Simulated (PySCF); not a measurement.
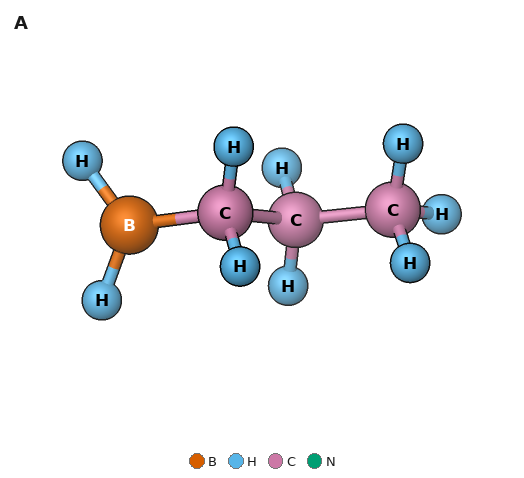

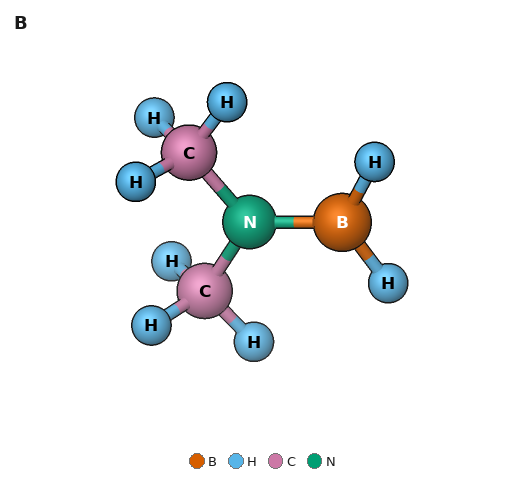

Two related species, optimised with PBE0-D3(BJ)/def2-SVP; properties computed with PySCF 2.14.0. Both: charge 0, singlet.

> What are A and B?

A is BH2(nPr) (BCCC), B is BH2(NMe2) (BN(C)C).

Compare them. With ωB97X-D/pcSseg-1: dipole moment (D), HOMO–LUMO gap (eV), HOMO energy (Kohn–Sham orbital) (eV), shielding of B (ppm). With PBE0/pcSseg-1: Hirshfeld charge of B (e), IAO charge of B (e). With CAM-B3LYP/def2-SVPD: lowest vertical singlet excitation (eV), mean static polarisability (bohr³). With PBE0-D3(BJ)/def2-SVP: mean B–H length (Å).

```csv
quantity,A,B
dipole moment (D),0.71,2.07
HOMO–LUMO gap (eV),11.30,11.41
HOMO energy (Kohn–Sham orbital) (eV),−10.66,−9.28
shielding of B (ppm),16.9,62.7
Hirshfeld charge of B (e),0.17,0.08
IAO charge of B (e),0.09,−0.05
lowest vertical singlet excitation (eV),5.68,6.99
mean static polarisability (bohr³),53.8,50.8
mean B–H length (Å),1.212,1.210
```

Each is one conformer, and no frequency run is at hand to confirm it as a minimum.

Run times: 8 timed runs behind this (inputs of 12 to 13 atoms) needed 6.6 to 19 s of wall time each (median 13 s), on one thread of Arm Neoverse V1. Among them: wB97X-D/pcSseg-1 NMR shielding (2 runs), 6.6 to 7.6 s each; PBE0-D3(BJ)/def2-SVP geometry optimisation (2 runs), 18 s each. This isn't a like-for-like benchmark. The hosts were shared with other jobs.
